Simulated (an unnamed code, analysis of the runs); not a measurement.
# linear Nb chain: one bond drawn out, part 3 of 4

How fast does the current decay across a gap in a linear Nb chain?

unnamed code; DFT revPBE, plane waves, PAW; relaxation of a chain's period (the session's first sound run).

So far, conductance of the junction (G₀): step 4 (transmission, stretch of the bond -0.2 Å, k-mesh 1×1×5) 5.73; step 5 (stretch of the bond 0.3 Å) 5.39.

## Step 7: Transmission between the leads, stretch of the bond 0.7 Å, k-mesh 1×1×5

This step: DFT revPBE, plane waves, PAW; transmission of a junction in a chain (unnamed code).

The bond is now opened by 0.7 Å, the other bonds kept.

The cell differs from the one that the last finished run ended in (c 28.203 → 28.603 Å).

Contents of input.yaml:

```yaml
crystal:
  lattice:
    - [7.5, 0.0, 0.0]
    - [0.0, 7.5, 0.0]
    - [0.0, 0.0, 28.6030506747]
  atoms:
    - { symbol: Nb, position: [0.5, 0.5, 0.0] }
    - { symbol: Nb, position: [0.5, 0.5, 0.081293924] }
    - { symbol: Nb, position: [0.5, 0.5, 0.162587848] }
    - { symbol: Nb, position: [0.5, 0.5, 0.243881771] }
    - { symbol: Nb, position: [0.5, 0.5, 0.325175695] }
    - { symbol: Nb, position: [0.5, 0.5, 0.406469619] }
    - { symbol: Nb, position: [0.5, 0.5, 0.512236457] }
    - { symbol: Nb, position: [0.5, 0.5, 0.593530381] }
    - { symbol: Nb, position: [0.5, 0.5, 0.674824305] }
    - { symbol: Nb, position: [0.5, 0.5, 0.756118229] }
    - { symbol: Nb, position: [0.5, 0.5, 0.837412152] }
    - { symbol: Nb, position: [0.5, 0.5, 0.918706076] }
kpoints:
  mp_grid: { grid: [1, 1, 5] }
scf:
  occupations: { method: fermi_dirac, width: 0.05 }
hamiltonian:
  xc: revpbe
output:
  transmission:
    e_range: [-2, 2]
    de: 0.035
    kmesh: [1, 1]
    reduced_basis: true
    leads: [[11, 0]]
  dos: { projected: true, e_range: [-4, 3] }
  write_potential: true
  write_density: true
  volumetric_format: npy
```

Started as:

```bash
> dft run input.yaml --threads 4 --pin off --max-ram 8192MiB --backend cpu --events-out ev --progress --plain --runs-dir out
```

Numbers of over 12 decimals in the logs are rounded to 6 here.

The log of the run:

```text
[...]
Crystal: 12 atoms, lattice volume = 1608.922 Å³
Basis set: ecut = 420 eV, 31455 PW (Γ)
Bands: 94, of which v1, the nominal top of the filled ones, is band 78 counted from 1 (77 counted from 0)
Symmetry: 16 space group operations
[...]
k-points: 3 of 5
[...]
basis      : 497 plane waves across, 36 finite elements along
  points     : 1, standing for a mesh of 1 x 1
[...]
filled         : 39.5 meV over the level at which it is neutral
    channels       : 6.000000e0 a spin
[...]
junction   : crystal 0 to crystal 0, -0.46 to 25.81 Å
    transmission   : 3.574607e0 a spin
[...]
conductance    : 4.8776e14 S/m² at 300 K (4.8744e14 on every other energy)
[...]
resistance     : 8.4025e-4 Ω µm² beyond half of each lead's own
[key lines of the parts left out:]
SCF converged after 12 iterations
Free energy (F): -54635.851388 eV
Fermi energy:    -0.974684 eV
```

Run time: 28 s. Hardware: 4 threads of Intel Xeon 6975P-C (Granite Rapids), shared host; peak memory 2.5 GiB; 1.7 min of CPU time.

The conductance is 3.54 G₀, with 6 channels a spin open in the lead. The conductance is 0.66 times that of the last run that gave one. The lead's Hamiltonian steps by 8.2 meV, which the program lets pass, though it counts in the error estimate.

## Step 8: Transmission between the leads, stretch of the bond 1.2 Å, k-mesh 1×1×5

The bond is now opened by 1.2 Å, the other bonds kept.

The cell differs from the one that the last finished run ended in (c 28.603 → 29.103 Å).

input.yaml, the sections that differ from step 7:

```yaml
crystal:
  lattice:
    - [7.5, 0.0, 0.0]
    - [0.0, 7.5, 0.0]
    - [0.0, 0.0, 29.1030506747]
  atoms:
    - { symbol: Nb, position: [0.5, 0.5, 0.0] }
    - { symbol: Nb, position: [0.5, 0.5, 0.079897267] }
    - { symbol: Nb, position: [0.5, 0.5, 0.159794535] }
    - { symbol: Nb, position: [0.5, 0.5, 0.239691802] }
    - { symbol: Nb, position: [0.5, 0.5, 0.31958907] }
    - { symbol: Nb, position: [0.5, 0.5, 0.399486337] }
    - { symbol: Nb, position: [0.5, 0.5, 0.520616395] }
    - { symbol: Nb, position: [0.5, 0.5, 0.600513663] }
    - { symbol: Nb, position: [0.5, 0.5, 0.68041093] }
    - { symbol: Nb, position: [0.5, 0.5, 0.760308198] }
    - { symbol: Nb, position: [0.5, 0.5, 0.840205465] }
    - { symbol: Nb, position: [0.5, 0.5, 0.920102733] }
# kpoints, scf, hamiltonian, output: as in step 7
```

The log of the run:

```text
[...]
Crystal: 12 atoms, lattice volume = 1637.047 Å³
Basis set: ecut = 420 eV, 32017 PW (Γ)
Bands: 94, of which v1, the nominal top of the filled ones, is band 78 counted from 1 (77 counted from 0)
Symmetry: 16 space group operations
[...]
k-points: 3 of 5
[...]
basis      : 497 plane waves across, 36 finite elements along
  points     : 1, standing for a mesh of 1 x 1
[...]
filled         : 57.6 meV over the level at which it is neutral
    channels       : 6.000000e0 a spin
[...]
junction   : crystal 0 to crystal 0, -0.46 to 26.31 Å
    transmission   : 1.846417e0 a spin
[...]
conductance    : 2.5153e14 S/m² at 300 K (2.5132e14 on every other energy)
[...]
resistance     : 2.7657e-3 Ω µm² beyond half of each lead's own
[key lines of the parts left out:]
SCF converged after 12 iterations
Free energy (F): -54635.437561 eV
Fermi energy:    -1.010157 eV
```

It took 22 s on 4 threads; peak memory 2.5 GiB; 79 s of CPU time.

The conductance is 1.83 G₀, with 6 channels a spin open in the lead. The conductance is 0.52 times that of the last run that gave one. The lead's Hamiltonian steps by 13.0 meV, which the program lets pass, though it counts in the error estimate.

## Step 9: The open system, stretch of the bond 1.8 Å, k-mesh 1×1×5

The bond is now opened by 1.8 Å, the other bonds kept.

The cell differs from the one that the last finished run ended in (c 29.103 → 29.703 Å).

Contents of input.yaml:

```yaml
crystal:
  lattice:
    - [7.5, 0.0, 0.0]
    - [0.0, 7.5, 0.0]
    - [0.0, 0.0, 29.7030506747]
  atoms:
    - { symbol: Nb, position: [0.5, 0.5, 0.0] }
    - { symbol: Nb, position: [0.5, 0.5, 0.078283347] }
    - { symbol: Nb, position: [0.5, 0.5, 0.156566694] }
    - { symbol: Nb, position: [0.5, 0.5, 0.234850041] }
    - { symbol: Nb, position: [0.5, 0.5, 0.313133388] }
    - { symbol: Nb, position: [0.5, 0.5, 0.391416735] }
    - { symbol: Nb, position: [0.5, 0.5, 0.530299918] }
    - { symbol: Nb, position: [0.5, 0.5, 0.608583265] }
    - { symbol: Nb, position: [0.5, 0.5, 0.686866612] }
    - { symbol: Nb, position: [0.5, 0.5, 0.765149959] }
    - { symbol: Nb, position: [0.5, 0.5, 0.843433306] }
    - { symbol: Nb, position: [0.5, 0.5, 0.921716653] }
kpoints:
  mp_grid: { grid: [1, 1, 5] }
scf:
  occupations: { method: fermi_dirac, width: 0.05 }
hamiltonian:
  xc: revpbe
output:
  transmission:
    e_range: [-2, 2]
    de: 0.035
    kmesh: [1, 1]
    reduced_basis: true
    leads: [[11, 0]]
  dos: { projected: true, e_range: [-4, 3] }
  write_potential: true
  write_density: true
  volumetric_format: npy
  elf: true
```

The log of the run:

```text
[...]
Crystal: 12 atoms, lattice volume = 1670.797 Å³
Basis set: ecut = 420 eV, 32667 PW (Γ)
Bands: 94, of which v1, the nominal top of the filled ones, is band 78 counted from 1 (77 counted from 0)
Symmetry: 16 space group operations
[...]
k-points: 3 of 5
[...]
basis      : 497 plane waves across, 37 finite elements along
  points     : 1, standing for a mesh of 1 x 1
[...]
filled         : 58.4 meV over the level at which it is neutral
    channels       : 6.000000e0 a spin
[...]
junction   : crystal 0 to crystal 0, -0.46 to 26.91 Å
    transmission   : 1.124813e0 a spin
[...]
conductance    : 1.5436e14 S/m² at 300 K (1.5432e14 on every other energy)
[...]
resistance     : 5.2685e-3 Ω µm² beyond half of each lead's own
[key lines of the parts left out:]
SCF converged after 12 iterations
Free energy (F): -54635.045910 eV
Fermi energy:    -1.062489 eV
```

Wall time 25 s (4 threads); peak memory 2.5 GiB.

The transmission, one spin by energy, zero at the Fermi level:

| energy (eV) | transmission, one spin |
| --- | --- |
| -2.000 | 0.116 |
| -1.790 | 0.169 |
| -1.615 | 0.235 |
| -1.405 | 0.471 |
| -1.195 | 0.674 |
| -0.985 | 0.842 |
| -0.810 | 0.908 |
| -0.600 | 0.933 |
| -0.390 | 0.984 |
| -0.215 | 1.05 |
| -0.005 | 1.12 |
| 0.205 | 1.10 |
| 0.415 | 1.08 |
| 0.590 | 1.08 |
| 0.800 | 1.09 |
| 1.010 | 1.10 |
| 1.185 | 1.12 |
| 1.395 | 1.14 |
| 1.605 | 1.16 |
| 1.815 | 1.14 |

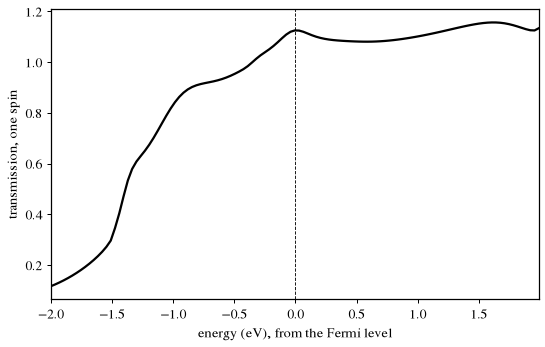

Transmission, one spin against energy.

The conductance is 1.12 G₀, with 6 channels a spin open in the lead. The conductance is 0.61 times that of the last run that gave one. The lead's Hamiltonian steps by 13.5 meV, which the program lets pass, though it counts in the error estimate.

## Step 10: Conductance and thermopower from T(E)

This step: Landauer integrals over the computed T(E), interpolated linearly between its energies (analysis of the runs above).

This step gave:

* conductance at 300 K, interpolated from T(E): 1.120 G₀
* thermopower at 300 K: -0.4295 μV/K
* Lorenz number over L0: 0.9894

T(E) held rigid; rough near sharp steps of T(E). The conductance at 300 K by shift of the leads' level:

```
shift of the leads' level (eV)  conductance at 300 K (G₀)
                         -1.50                      0.323
                         -1.25                      0.638
                         -1.00                      0.828
                         -0.75                      0.915
                         -0.50                      0.954
                         -0.25                       1.04
                          0.00                       1.12
                          0.25                       1.09
                          0.50                       1.08
                          0.75                       1.08
                          1.00                       1.10
                          1.25                       1.13
                          1.50                       1.15
```

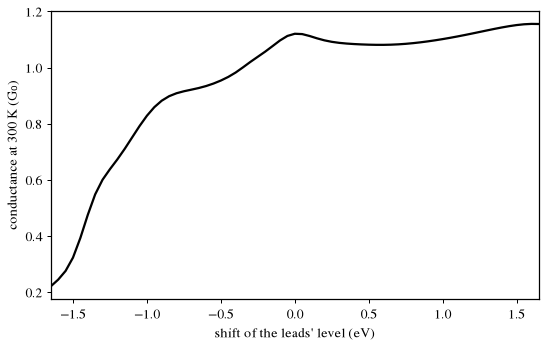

Conductance at 300 K against shift of the leads' level.

T(E) held rigid; rough near sharp steps of T(E). The thermopower at 300 K by shift of the leads' level:

| shift of the leads' level (eV) | thermopower at 300 K (μV/K) |
| --- | --- |
| -1.50 | -26.6 |
| -1.25 | -8.29 |
| -1.00 | -5.95 |
| -0.75 | -1.02 |
| -0.50 | -1.81 |
| -0.25 | -2.56 |
| 0.00 | -0.429 |
| 0.25 | 0.600 |
| 0.50 | 0.101 |
| 0.75 | -0.287 |
| 1.00 | -0.584 |
| 1.25 | -0.715 |
| 1.50 | -0.423 |

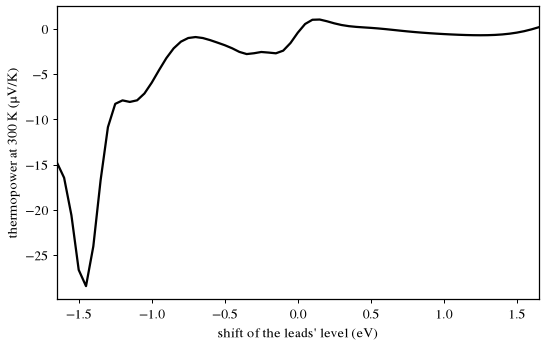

Thermopower at 300 K against shift of the leads' level.

The two levels move by half the bias each and T(E) is held rigid. Current from the zero-bias T(E) against bias:

```
bias (V)  current from the zero-bias T(E) (μA)
   0.000                                     0
   0.100                                  8.67
   0.200                                  17.3
   0.300                                  25.8
   0.400                                  34.2
   0.500                                  42.5
   0.600                                  50.7
   0.700                                  58.8
   0.800                                  66.8
   0.900                                  74.8
   1.000                                  82.7
   1.100                                  90.6
   1.200                                  98.4
   1.300                                   106
   1.400                                   114
   1.500                                   122
   1.600                                   129
   1.700                                   137
   1.800                                   145
   1.900                                   152
   2.000                                   160
```

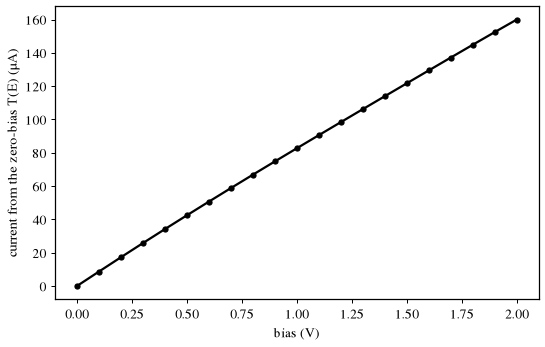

Current from the zero-bias T(E) against bias.

The thermopower is -0.429 μV/K. The Lorenz ratio is 0.99, where the Wiedemann-Franz law gives 1. Moving the level by up to 0.1 eV either way gives -2.4 to 1.00 μV/K.

## Step 11: The open system, stretch of the bond 2.5 Å, k-mesh 1×1×4

This step: DFT revPBE, plane waves, PAW; transmission of a junction in a chain (unnamed code).

The bond is now opened by 2.5 Å, the other bonds kept.

The cell differs from the one that the last finished run ended in (c 29.703 → 30.403 Å).

Contents of input.yaml:

```yaml
crystal:
  lattice:
    - [7.5, 0.0, 0.0]
    - [0.0, 7.5, 0.0]
    - [0.0, 0.0, 30.4030506747]
  atoms:
    - { symbol: Nb, position: [0.5, 0.5, 0.0] }
    - { symbol: Nb, position: [0.5, 0.5, 0.076480951] }
    - { symbol: Nb, position: [0.5, 0.5, 0.152961902] }
    - { symbol: Nb, position: [0.5, 0.5, 0.229442852] }
    - { symbol: Nb, position: [0.5, 0.5, 0.305923803] }
    - { symbol: Nb, position: [0.5, 0.5, 0.382404754] }
    - { symbol: Nb, position: [0.5, 0.5, 0.541114295] }
    - { symbol: Nb, position: [0.5, 0.5, 0.617595246] }
    - { symbol: Nb, position: [0.5, 0.5, 0.694076197] }
    - { symbol: Nb, position: [0.5, 0.5, 0.770557148] }
    - { symbol: Nb, position: [0.5, 0.5, 0.847038098] }
    - { symbol: Nb, position: [0.5, 0.5, 0.923519049] }
kpoints:
  mp_grid: { grid: [1, 1, 4] }
scf:
  occupations: { method: fermi_dirac, width: 0.05 }
hamiltonian:
  xc: revpbe
output:
  transmission:
    e_range: [-2, 2]
    de: 0.035
    kmesh: [1, 1]
    reduced_basis: true
    leads: [[11, 0]]
  dos: { projected: true, e_range: [-4, 3] }
  write_potential: true
  write_density: true
  volumetric_format: npy
```

The log of the run:

```text
[...]
Crystal: 12 atoms, lattice volume = 1710.172 Å³
Basis set: ecut = 420 eV, 33445 PW (Γ)
Bands: 94, of which v1, the nominal top of the filled ones, is band 78 counted from 1 (77 counted from 0)
Symmetry: 16 space group operations
[...]
k-points: 3 of 4
[...]
basis      : 497 plane waves across, 38 finite elements along
  points     : 1, standing for a mesh of 1 x 1
[...]
filled         : 48.2 meV over the level at which it is neutral
    channels       : 6.000000e0 a spin
[...]
junction   : crystal 0 to crystal 0, -0.46 to 27.61 Å
    transmission   : 6.682030e-1 a spin
[...]
conductance    : 9.2019e13 S/m² at 300 K (9.2026e13 on every other energy)
[...]
resistance     : 9.6574e-3 Ω µm² beyond half of each lead's own
[key lines of the parts left out:]
SCF converged after 13 iterations
Free energy (F): -54634.763579 eV
Fermi energy:    -1.121695 eV
```

It took 25 s on 4 threads; peak memory 2.6 GiB.

The conductance is 0.668 G₀, with 6 channels a spin open in the lead. The conductance is 0.60 times that of the last run that gave one. The lead's Hamiltonian steps by 11.6 meV, which the program lets pass, though it counts in the error estimate.

## Step 12: The open system, stretch of the bond 3.3 Å, k-mesh 1×1×4

The bond is now opened by 3.3 Å, the other bonds kept.

The cell differs from the one that the last finished run ended in (c 30.403 → 31.203 Å).

input.yaml, the sections that differ from step 11:

```yaml
crystal:
  lattice:
    - [7.5, 0.0, 0.0]
    - [0.0, 7.5, 0.0]
    - [0.0, 0.0, 31.2030506747]
  atoms:
    - { symbol: Nb, position: [0.5, 0.5, 0.0] }
    - { symbol: Nb, position: [0.5, 0.5, 0.074520093] }
    - { symbol: Nb, position: [0.5, 0.5, 0.149040185] }
    - { symbol: Nb, position: [0.5, 0.5, 0.223560278] }
    - { symbol: Nb, position: [0.5, 0.5, 0.29808037] }
    - { symbol: Nb, position: [0.5, 0.5, 0.372600463] }
    - { symbol: Nb, position: [0.5, 0.5, 0.552879445] }
    - { symbol: Nb, position: [0.5, 0.5, 0.627399537] }
    - { symbol: Nb, position: [0.5, 0.5, 0.70191963] }
    - { symbol: Nb, position: [0.5, 0.5, 0.776439722] }
    - { symbol: Nb, position: [0.5, 0.5, 0.850959815] }
    - { symbol: Nb, position: [0.5, 0.5, 0.925479907] }
# kpoints, scf, hamiltonian, output: as in step 11
```

The log of the run:

```text
[...]
Crystal: 12 atoms, lattice volume = 1755.172 Å³
Basis set: ecut = 420 eV, 34361 PW (Γ)
Bands: 94, of which v1, the nominal top of the filled ones, is band 78 counted from 1 (77 counted from 0)
Symmetry: 16 space group operations
[...]
k-points: 3 of 4
[...]
basis      : 497 plane waves across, 39 finite elements along
  points     : 1, standing for a mesh of 1 x 1
[...]
filled         : 39.0 meV over the level at which it is neutral
    channels       : 6.000000e0 a spin
[...]
junction   : crystal 0 to crystal 0, -0.46 to 28.41 Å
    transmission   : 2.374734e-1 a spin
[...]
conductance    : 3.2774e13 S/m² at 300 K (3.2785e13 on every other energy)
[...]
resistance     : 2.9302e-2 Ω µm² beyond half of each lead's own
[key lines of the parts left out:]
SCF converged after 13 iterations
Free energy (F): -54634.626580 eV
Fermi energy:    -1.178970 eV
```

Wall time 25 s (4 threads); peak memory 2.7 GiB.

The conductance is 0.238 G₀, with 6 channels a spin open in the lead. The conductance is 0.36 times that of the last run that gave one. The lead's Hamiltonian steps by 9.8 meV, which the program lets pass, though it counts in the error estimate.

## Step 13: The open system, stretch of the bond 4.2 Å, k-mesh 1×1×4

The bond is now opened by 4.2 Å, the other bonds kept.

The cell differs from the one that the last finished run ended in (c 31.203 → 32.103 Å).

input.yaml, the sections that differ from step 12:

```yaml
crystal:
  lattice:
    - [7.5, 0.0, 0.0]
    - [0.0, 7.5, 0.0]
    - [0.0, 0.0, 32.1030506747]
  atoms:
    - { symbol: Nb, position: [0.5, 0.5, 0.0] }
    - { symbol: Nb, position: [0.5, 0.5, 0.072430943] }
    - { symbol: Nb, position: [0.5, 0.5, 0.144861885] }
    - { symbol: Nb, position: [0.5, 0.5, 0.217292828] }
    - { symbol: Nb, position: [0.5, 0.5, 0.289723771] }
    - { symbol: Nb, position: [0.5, 0.5, 0.362154713] }
    - { symbol: Nb, position: [0.5, 0.5, 0.565414344] }
    - { symbol: Nb, position: [0.5, 0.5, 0.637845287] }
    - { symbol: Nb, position: [0.5, 0.5, 0.710276229] }
    - { symbol: Nb, position: [0.5, 0.5, 0.782707172] }
    - { symbol: Nb, position: [0.5, 0.5, 0.855138115] }
    - { symbol: Nb, position: [0.5, 0.5, 0.927569057] }
# kpoints, scf, hamiltonian, output: as in step 12
```

The log of the run:

```text
[...]
Crystal: 12 atoms, lattice volume = 1805.797 Å³
Basis set: ecut = 420 eV, 35427 PW (Γ)
Bands: 94, of which v1, the nominal top of the filled ones, is band 78 counted from 1 (77 counted from 0)
Symmetry: 16 space group operations
[...]
k-points: 3 of 4
[...]
basis      : 497 plane waves across, 40 finite elements along
  points     : 1, standing for a mesh of 1 x 1
[...]
filled         : 34.9 meV over the level at which it is neutral
    channels       : 6.000000e0 a spin
[...]
junction   : crystal 0 to crystal 0, -0.46 to 29.31 Å
    transmission   : 5.179474e-2 a spin
[...]
conductance    : 7.1629e12 S/m² at 300 K (7.1669e12 on every other energy)
[...]
resistance     : 1.3840e-1 Ω µm² beyond half of each lead's own
[key lines of the parts left out:]
SCF converged after 13 iterations
Free energy (F): -54634.587182 eV
Fermi energy:    -1.241052 eV
```

The job ended after 30 s (4 threads; peak memory 2.7 GiB).

Table of transmission, one spin by energy, zero at the Fermi level:

```
energy (eV)  transmission, one spin
    -2.0000                  2.9e-4
    -1.7550                  5.0e-4
    -1.5100                  9.2e-4
    -1.2650                 0.00432
    -0.9850                  0.0108
    -0.7400                  0.0184
    -0.4950                  0.0253
    -0.2500                  0.0376
    -0.0050                  0.0518
     0.2400                  0.0642
     0.4850                  0.0812
     0.7650                   0.110
     1.0100                   0.143
     1.2550                   0.177
     1.5000                   0.213
     1.7450                   0.254
```

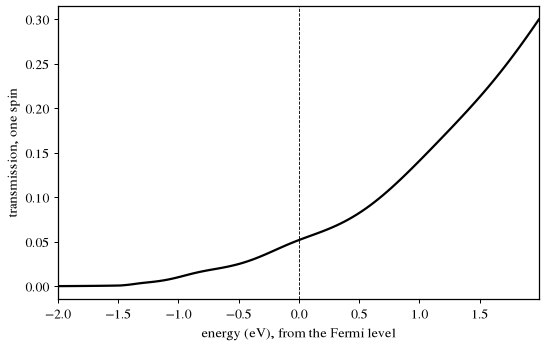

Transmission, one spin against energy.

The conductance is 0.0520 G₀, with 6 channels a spin open in the lead. The conductance is 0.22 times that of the last run that gave one. The lead's Hamiltonian steps by 9.0 meV, which the program lets pass, though it counts in the error estimate.

(Continued in part 4 of 4.)

[Logs are printed without paths, hosts, clocks, repeated set-up lines and the standing remarks that a program may print on its own settings, such as how far it seeks lower states.]

[Hosts, paths, dates, database ids (printed as entryN), source tags and the programs' standing remarks are cut or masked in the printed files.]
